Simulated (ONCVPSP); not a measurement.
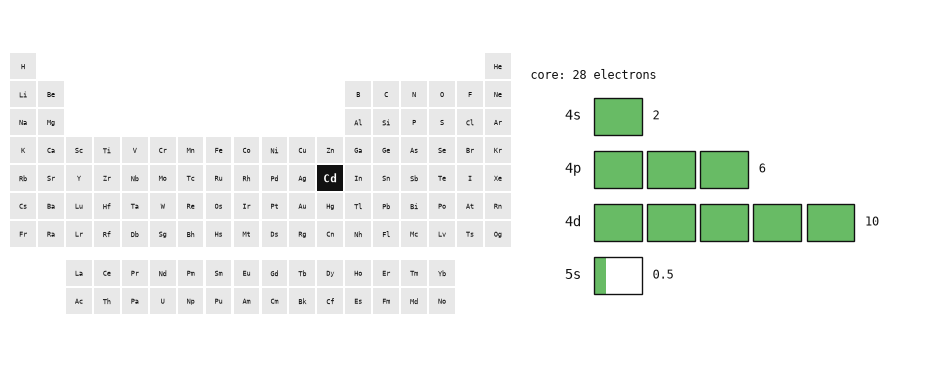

Left, the place of cadmium in the periodic table; right, the valence shells of the reference configuration: a box for each of the 2l + 1 orbitals, shaded by the share of the shell that is filled, with the electron count at the right.

Pseudopotential generation, with input and output: Cd

- system: cadmium (Cd, Z = 48), core [Ar] 3d10, reference valence 4s2 4p6 4d10 5s0.5 (an ion of charge +1.5), valence charge 20.
- method: ONCV potential, PBE, scalar-relativistic, made with ONCVPSP 4.0.1

**Input file**
```
# ATOM AND REFERENCE CONFIGURATION
# atsym  z   nc   nv     iexc    psfile
  Cd 48.00    6    4        4      upf
#
#   n    l    f
    1    0    2.00
    2    0    2.00
    2    1    6.00
    3    0    2.00
    3    1    6.00
    3    2   10.00
    4    0    2.00
    4    1    6.00
    4    2   10.00
    5    0    0.50
#
# PSEUDOPOTENTIAL AND OPTIMIZATION
# lmax
    2
#
#   l,   rc,      ep,       ncon, nbas, qcut
    0    1.65    0.00    5    9    8.50
    1    1.15    0.00    4    8   13.70
    2    1.20    0.00    4    7    6.70
#
# LOCAL POTENTIAL
# lloc, lpopt,  rc(5),   dvloc0
    4    5    0.90   -1.00
#
# VANDERBILT-KLEINMAN-BYLANDER PROJECTORs
# l, nproj, debl
    0    3    2.80
    1    2    2.20
    2    3    1.70
#
# MODEL CORE CHARGE
# icmod, fcfact, rcfact
    3    5.75    1.70
#
# LOG DERIVATIVE ANALYSIS
# epsh1, epsh2, depsh
   -6.00    5.00    0.04
#
# OUTPUT GRID
# rlmax, drl
    6.00    0.01
#
# TEST CONFIGURATIONS
# ncnf
    4
# nvcnf
#   n    l    f
    4
    4    0    2.00
    4    1    6.00
    4    2   10.00
    5    0    2.00
#
    4
    4    0    2.00
    4    1    6.00
    4    2   10.00
    5    0    1.00
#
    4
    4    0    2.00
    4    1    6.00
    4    2   10.00
    5    0    0.00
#
    4
    4    0    2.00
    4    1    6.00
    4    2    9.00
    5    0    0.00
#
```

Run as:
```bash
oncvpsp.x < Cd.dat > Cd.out
```

**The program's output (extracts)**
```
ONCVPSP  (Optimized Norm-Conservinng Vanderbilt PSeudopotential)
scalar-relativistic version 4.0.1

#   n    l    f        energy (Ha)
    1    0    2.00    -9.7531015E+02
    2    0    2.00    -1.4522090E+02
    2    1    6.00    -1.3035444E+02
    3    0    2.00    -2.7474457E+01
    3    1    6.00    -2.2597838E+01
    3    2   10.00    -1.4967014E+01
    4    0    2.00    -4.3972159E+00
    4    1    6.00    -2.9666158E+00
    4    2   10.00    -9.3165771E-01
    5    0    0.50    -6.2838130E-01

Reference configufation results
  iterations    22
  all-electron total energy (Ha)   -5.59403632D+03

Begin loop to  construct optimized pseudo wave functions
and semi-local pseudopoentials for all angular momenta

   Wellstate for l =  0  n =  7
     eigenvalue =   2.1716
     asymptotic potential =   2.6716
     half-point radius =  3.4746

Calculating optimized projector #   1

 for l=   0

    Fraction of norm inside rc  0.983543
    Optimizing pswf for qcut=   8.50 a_B^-1,  ecut=  36.15 Ha
    Residual kinetic energy error=  3.27D-06 Ha

    Energy error per electron        Cutoff
         Ha          eV             Ha
         0.01000     0.27211       19.49
         0.00100     0.02721       25.67
         0.00010     0.00272       30.30
         0.00001     0.00027       34.25

Calculating optimized projector #   2

 for l=   0

    Fraction of norm inside rc  0.126648
    Optimizing pswf for qcut=   8.50 a_B^-1,  ecut=  36.15 Ha
    Residual kinetic energy error=  3.88D-06 Ha

    Energy error per electron        Cutoff
         Ha          eV             Ha
         0.01000     0.27211       15.76
         0.00100     0.02721       24.33
         0.00010     0.00272       29.87
         0.00001     0.00027       34.37

Calculating optimized projector #   3

 for l=   0

    Fraction of norm inside rc  0.079656
    Optimizing pswf for qcut=   8.50 a_B^-1,  ecut=  36.15 Ha
    Residual kinetic energy error=  1.23D-05 Ha

    Energy error per electron        Cutoff
         Ha          eV             Ha
         0.01000     0.27211       18.07
         0.00100     0.02721       26.18
         0.00010     0.00272       32.03
         0.00001     0.00027       37.24

WARNING wellstate: negative energy specified for n= 5 l=  1
WARNING scattering state with energy  0.25000000
WARNING will be used for the first projector

   Wellstate for l =  1  n =  6
     eigenvalue =   0.2500
     asymptotic potential =   0.7500
     half-point radius =  5.1743

Calculating optimized projector #   1

 for l=   1

    Fraction of norm inside rc  0.745833
    Optimizing pswf for qcut=  13.70 a_B^-1,  ecut=  93.78 Ha
    Residual kinetic energy error=  4.41D-08 Ha

    Energy error per electron        Cutoff
         Ha          eV             Ha
         0.01000     0.27211       43.67
         0.00100     0.02721       57.10
         0.00010     0.00272       67.81
         0.00001     0.00027       76.45

Calculating optimized projector #   2

 for l=   1

    Fraction of norm inside rc  0.024708
    Optimizing pswf for qcut=  13.70 a_B^-1,  ecut=  93.78 Ha
    Residual kinetic energy error=  3.21D-09 Ha

    Energy error per electron        Cutoff
         Ha          eV             Ha
         0.01000     0.27211       14.71
         0.00100     0.02721       44.33
         0.00010     0.00272       58.15
         0.00001     0.00027       69.04

   Wellstate for l =  2  n =  5
     eigenvalue =   0.7683
     asymptotic potential =   1.2683
     half-point radius =  2.5028

   Wellstate for l =  2  n =  6
     eigenvalue =   2.4683
     asymptotic potential =   2.9683
     half-point radius =  2.8159

Calculating optimized projector #   1

 for l=   2

    Fraction of norm inside rc  0.530681
    Optimizing pswf for qcut=   6.71 a_B^-1,  ecut=  22.48 Ha
    Residual kinetic energy error=  3.47D-02 Ha

    Energy error per electron        Cutoff
         Ha          eV             Ha
         0.01000     0.27211       28.72
         0.00100     0.02721      100.57
         0.00010     0.00272      120.79
         0.00001     0.00027      158.48

Calculating optimized projector #   2

 for l=   2

    Fraction of norm inside rc  0.100361
    Optimizing pswf for qcut=   6.71 a_B^-1,  ecut=  22.48 Ha
    Residual kinetic energy error=  1.56D-02 Ha

    Energy error per electron        Cutoff
         Ha          eV             Ha
         0.01000     0.27211       24.00
         0.00100     0.02721       34.78
         0.00010     0.00272      131.83
         0.00001     0.00027      164.11

Calculating optimized projector #   3

 for l=   2

    Fraction of norm inside rc  0.054021
    Optimizing pswf for qcut=   6.71 a_B^-1,  ecut=  22.48 Ha
    Residual kinetic energy error=  1.97D-02 Ha

    Energy error per electron        Cutoff
         Ha          eV             Ha
         0.01000     0.27211       25.05
         0.00100     0.02721       33.62
         0.00010     0.00272       67.22
         0.00001     0.00027      153.13

Construct Vanderbilt / Kleinmman-Bylander projectors

B matrix Hermiticity error, ll=   0
   1   2    5.8185E-04
   1   3    7.9731E-04
   2   3   -1.4645E-04

  Orthonormal projector coefficients  2.4806E+01  5.9826E+00  6.6991E-01

B matrix Hermiticity error, ll=   1
   1   2   -3.4828E-04

  Orthonormal projector coefficients  1.7406E+01  1.9691E+00

B matrix Hermiticity error, ll=   2
   1   2    2.4106E-04
   1   3   -4.0459E-04
   2   3    1.0841E-04

  Orthonormal projector coefficients -8.9264E+01  1.1830E+01  5.9657E+00

Model core correction analysis
  based on d2Exc/dn_idn_j

d2excae - all-electron derivatives

   -3.442735D-02   -3.089150D-02   -2.076998D-02   -2.508756D-03
   -3.089164D-02   -2.890900D-02   -2.123903D-02   -3.147213D-03
   -2.077018D-02   -2.123912D-02   -2.043066D-02   -9.440381D-03
   -2.508521D-03   -3.146721D-03   -9.440328D-03   -3.628009D-02

d2excps - pseudofunction derivatives with no core correction

   -4.918154D-02   -3.276063D-02   -2.130651D-02   -4.287195D-03
   -3.276244D-02   -3.170274D-02   -2.302049D-02   -3.334622D-03
   -2.130729D-02   -2.302062D-02   -2.150239D-02   -9.485667D-03
   -4.287825D-03   -3.334139D-03   -9.485615D-03   -3.646867D-02

rms 2nd derivative error    3.929024E-03

rmatch, rhocmatch    0.5881   29.5468

Teter function model core charge with specified parameters

d2excps - pseudofunction derivatives with core correction

   -2.400561D-02   -2.245417D-02   -1.624382D-02   -1.926472D-03
   -2.245413D-02   -2.360722D-02   -1.870772D-02   -2.589154D-03
   -1.624380D-02   -1.870772D-02   -1.911636D-02   -9.147919D-03
   -1.926203D-03   -2.588651D-03   -9.147866D-03   -3.620943D-02

rms 2nd derivative error    4.583229E-03

Pseudoatom total energy -168.152536

Diagnostic tests using Vanderbilt-Kleinman-Bylander pseudopotentials
  1 or more projectors used as specified by nproj input data

   l    rcore       rmatch      e in        delta e   norm test  slope test

   0   1.6553360   1.7055956  -4.3972159   0.0000049   1.0002657   1.0002378
   0   1.6553360   1.7055956  -0.6283813   0.0000031   1.0000382   1.0000302
   0   1.6553360   1.7055956   2.1716187   0.0000325   1.0003125   1.0003125

   1   1.1561317   1.1912344  -2.9666158  -0.0000280   1.0002037   1.0002392
   1   1.1561317   1.1912344   0.2500000   0.0000290   1.0005360   1.0005360

   2   1.2055721   1.2421759  -0.9316577   0.0000176   1.0001378   1.0001895
   2   1.2055721   1.2421759   0.7683423   0.0000551   1.0003621   1.0003621
   2   1.2055721   1.2421759   2.4683423   0.0000861   1.0004806   1.0004806

 Testing for bound ghosts
   n   l    E NL Schr. Eq   E Basis Diag.   E Cutoff

   1   0       -4.397211       -4.397210    164.44
   2   0       -0.628378       -0.607149    164.44

   2   1       -2.966644       -2.966476    226.61

       2                       -3.282650    236.70  WARNING - GHOST(-)
   3   2       -0.931640       -0.924116    236.70

 Testing for highly-localized positive-energy ghosts
       l    <radius>/rc     E Basis Diag.   E Cutoff

       0        0.315303       11.438624    164.44  WARNING - GHOST(+)

Test configuration 0

   n   l     f        eae           eps        diff
   1   0  2.0000 -975.31015305
   2   0  2.0000 -145.22090344
   2   1  6.0000 -130.35443809
   3   0  2.0000  -27.47445735
   3   1  6.0000  -22.59783821
   3   2 10.0000  -14.96701444
   4   0  2.0000   -4.39721592   -4.39721099    4.94D-06
   4   1  6.0000   -2.96661575   -2.96664378   -2.80D-05
   4   2 10.0000   -0.93165771   -0.93164006    1.76D-05
   5   0  0.5000   -0.62838130   -0.62837824    3.06D-06

    Total energies and differences
      AE_ref= -5.59403632D+03  AE_tst= -5.59403632D+03  dif=  0.00D+00
      PS_ref= -1.68152536D+02  PS_tst= -1.68152536D+02  dif=  2.56D-13
      PSP excitation error= -2.56D-13

Test configuration 1

   n   l     f        eae           eps        diff
   1   0  2.0000 -974.80415051
   2   0  2.0000 -144.72073712
   2   1  6.0000 -129.85395751
   3   0  2.0000  -26.97288408
   3   1  6.0000  -22.09627933
   3   2 10.0000  -14.46589821
   4   0  2.0000   -3.89241777   -3.89106805    1.35D-03
   4   1  6.0000   -2.46100938   -2.46082907    1.80D-04
   4   2 10.0000   -0.43118281   -0.43129795   -1.15D-04
   5   0  2.0000   -0.20799133   -0.20791576    7.56D-05

    Total energies and differences
      AE_ref= -5.59403632D+03  AE_tst= -5.59465379D+03  dif= -6.17D-01
      PS_ref= -1.68152536D+02  PS_tst= -1.68770025D+02  dif= -6.17D-01
      PSP excitation error=  1.62D-05

Test configuration 2

   n   l     f        eae           eps        diff
   1   0  2.0000 -975.12921192
   2   0  2.0000 -145.04234602
   2   1  6.0000 -130.17575104
   3   0  2.0000  -27.29540877
   3   1  6.0000  -22.41879549
   3   2 10.0000  -14.78814194
   4   0  2.0000   -4.21716031   -4.21655969    6.01D-04
   4   1  6.0000   -2.78634523   -2.78626226    8.30D-05
   4   2 10.0000   -0.75373988   -0.75375425   -1.44D-05
   5   0  1.0000   -0.47988107   -0.47982023    6.08D-05

    Total energies and differences
      AE_ref= -5.59403632D+03  AE_tst= -5.59431303D+03  dif= -2.77D-01
      PS_ref= -1.68152536D+02  PS_tst= -1.68429276D+02  dif= -2.77D-01
      PSP excitation error=  3.10D-05

Test configuration 3

   n   l     f        eae           eps        diff
   1   0  2.0000 -975.50170953
   2   0  2.0000 -145.40966469
   2   1  6.0000 -130.54335276
   3   0  2.0000  -27.66369488
   3   1  6.0000  -22.78706887
   3   2 10.0000  -15.15605816
   4   0  2.0000   -4.58725149   -4.58800206   -7.51D-04
   4   1  6.0000   -3.15675576   -3.15694583   -1.90D-04
   4   2 10.0000   -1.11878103   -1.11875306    2.80D-05

    Total energies and differences
      AE_ref= -5.59403632D+03  AE_tst= -5.59368366D+03  dif=  3.53D-01
      PS_ref= -1.68152536D+02  PS_tst= -1.67799793D+02  dif=  3.53D-01
      PSP excitation error= -8.30D-05

Test configuration 4

   n   l     f        eae           eps        diff
   1   0  2.0000 -976.13628752
   2   0  2.0000 -146.04998470
   2   1  6.0000 -131.18339151
   3   0  2.0000  -28.29800250
   3   1  6.0000  -23.42139061
   3   2 10.0000  -15.79142292
   4   0  2.0000   -5.19779048   -5.19875550   -9.65D-04
   4   1  6.0000   -3.75834972   -3.75847381   -1.24D-04
   4   2  9.0000   -1.68395636   -1.68394243    1.39D-05

    Total energies and differences
      AE_ref= -5.59403632D+03  AE_tst= -5.59228686D+03  dif=  1.75D+00
      PS_ref= -1.68152536D+02  PS_tst= -1.66402822D+02  dif=  1.75D+00
      PSP excitation error= -2.53D-04
```

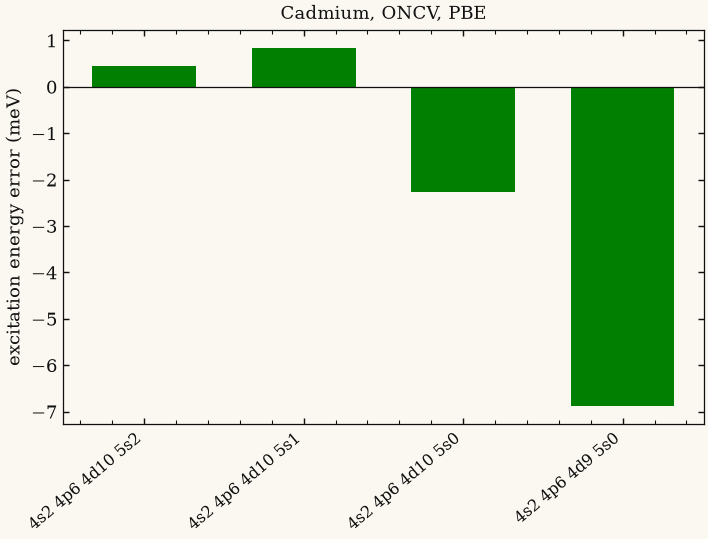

Errors, all-electron minus pseudo, of the energies of valence configurations relative to the unpolarised reference 4s2 4p6 4d10 5s0.5.

- Worst configuration: 4s2 4p6 4d9 5s0 (charge +3): the error is -6.9 meV on an all-electron energy of +47.61 eV relative to the reference, or 0.014 %.
- Errors in meV: 4s2 4p6 4d10 5s2: +0.4; 4s2 4p6 4d10 5s1: +0.8; 4s2 4p6 4d10 5s0: -2.3; 4s2 4p6 4d9 5s0: -6.9.
- Configurations within 10 meV and within 50 meV: 4 and 4 of 4. The potential isn't sound: its ghost test gives GHOST(-) flagged for d at -89.3 eV; no localised positive-energy state flagged (flags above 300 eV left out).

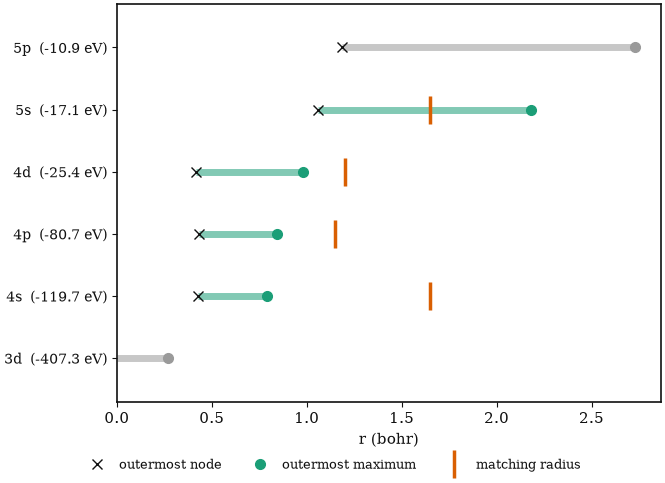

Outer shells of the all-electron reference atom: each bar runs from the outermost node (or the nucleus) to the outermost maximum of u(r); the tick is the radius chosen for the pseudo-wave. Shells without a tick have no pseudo-wave of their own. Levels, nodes and maxima are from ld1.x, scalar-relativistic.

- Radii against the shells: 4s: 1.65 bohr, outside the maximum; 4p: 1.15 bohr, outside the maximum; 4d: 1.20 bohr, outside the maximum; 5s: 1.65 bohr, between node and maximum.

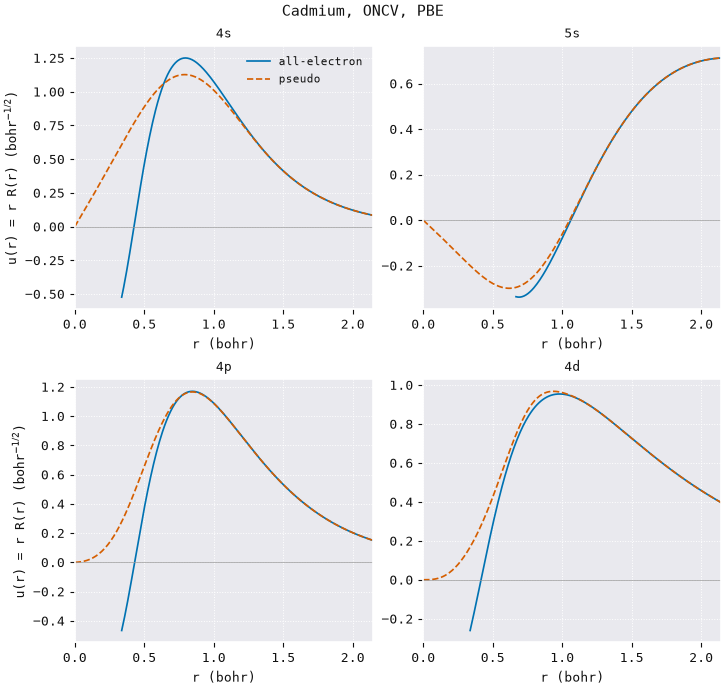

Pseudo-waves (dashed) against the all-electron radial functions (solid). The innermost oscillations of some all-electron curves aren't drawn. Reference configuration 4s2 4p6 4d10 5s0.5.

- Matching radii: 4s at 1.65 bohr; 5s at 1.65 bohr; 4p at 1.15 bohr; 4d at 1.20 bohr. The curves merge smoothly, so the plot gives these only roughly.
- Nodes of the pseudo-waves: 4s has no node; 5s has a node at about 1.1 bohr; 4p has no node; 4d has no node. A node in 5s is expected, since a lower shell of the same l is also in the valence and the two must stay orthogonal.

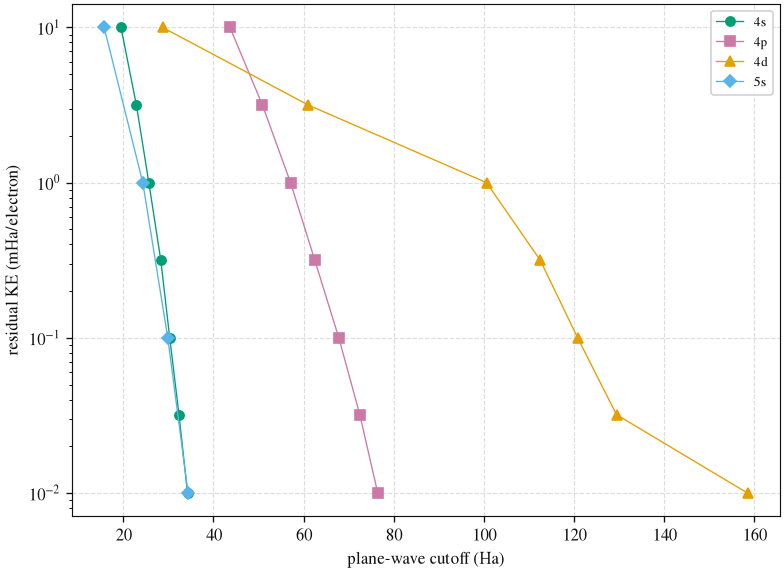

Residual kinetic energy of the pseudo-waves (the first of each channel, and further valence shells) beyond the plane-wave cutoff, as the generator prints it.

- Hardest wave at 1 mHa per electron: 4d, with rc = 1.20 bohr and qcut = 6.7 1/bohr. The optimisation minimises, but can't always remove, the kinetic energy above qcut²/2 = 22.4 Ha, and a larger rc would as a rule soften the wave at some cost in transferability.
- Cutoffs for 1 mHa per electron: 4d: 101 Ha; 4p: 57 Ha; 4s: 26 Ha; 5s: 24 Ha.
- Cutoffs for the occupied states: 101 Ha for 1 mHa and 121 Ha for 0.1 mHa per electron. The first is set by 4d.

**Summary**

- outcome: generated, with a ghost state
- cutoffs needed: 101 Ha and 121 Ha (the cutoffs at which the residual kinetic energy of the hardest occupied pseudo-wave falls to 1 and 0.1 mHa per electron)
- ghost test: GHOST(-) flagged for d at -89.3 eV; no localised positive-energy state flagged (flags above 300 eV left out)
- largest excitation error: -6.9 meV (all-electron minus pseudo) for 4s2 4p6 4d9 5s0, out of 4 test configurations
- rms error of d²Exc/dni dnj: 3.93 mHa without and 4.58 mHa with the model core
- range over which the phases arctan(r R′/R) at the test radius agree within 0.05 rad (a looser test near the poles than one of phase shifts): s: over the whole range computed; p: over the whole range computed; d: not judged, the stored energies step over a narrow level; f: not judged, local potential alone
- hardware: 1 CPU thread, shared host
- wall time: 5.4 s

**Notes**

The potential has a bound ghost state, so it can't be used as it stands. Warnings of the program, in the generation or the tests: wellstate: negative energy specified for n= 5 l= 1.
